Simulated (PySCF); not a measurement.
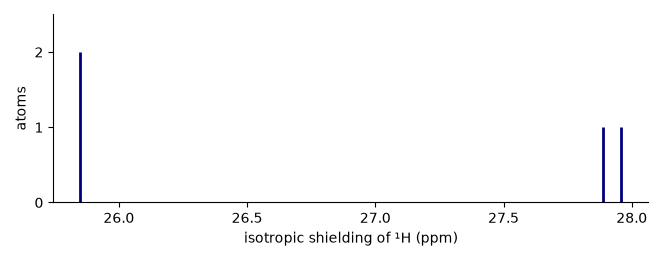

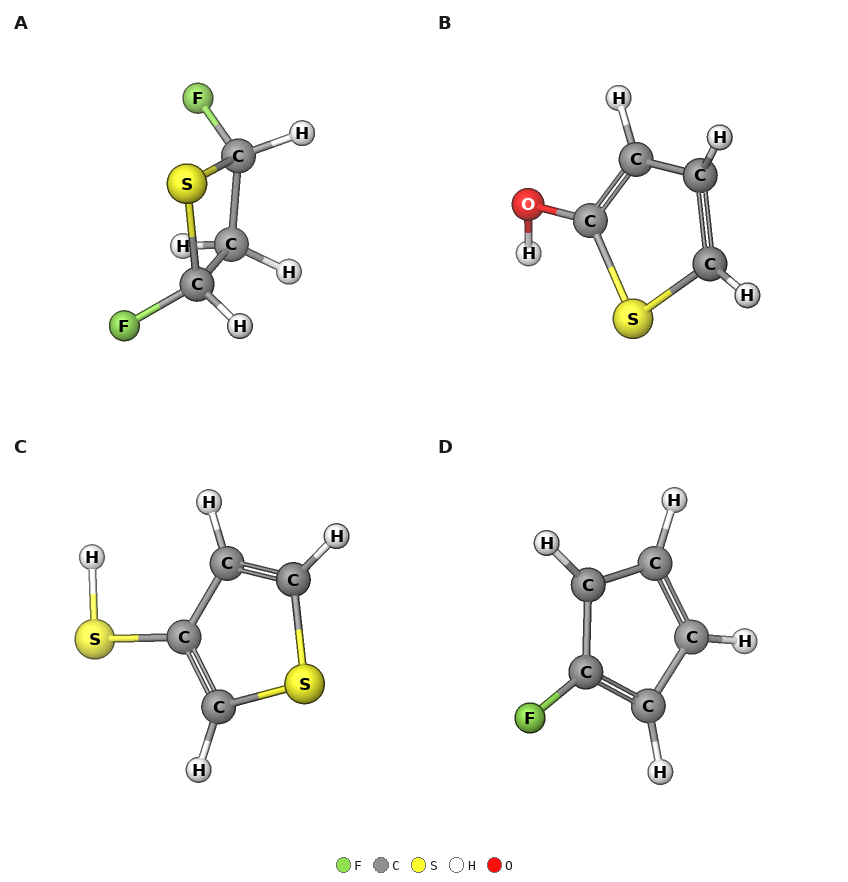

The sticks are computed shieldings of one of the molecules, for one fixed geometry (PBE0-D3(BJ)/def2-SVP) with near-equal lines merged to their mean. Low shielding means a high chemical shift. Method: GIAO PBE0/pcSseg-1 NMR shielding, non-relativistic, gas phase (PySCF 2.14.0).

Question: Match the spectrum to a structure.

Answer: A, `F[C@@H]1C[C@H](F)S1`. Its 4 H atoms give lines at 25.85 (2 atoms), 27.89, 27.96 ppm.

Run times: 4 timed runs behind this (PBE0/pcSseg-1 NMR shielding; inputs of 10 atoms) took 8.2 to 12 s of wall time each, on one thread (processor not recorded).
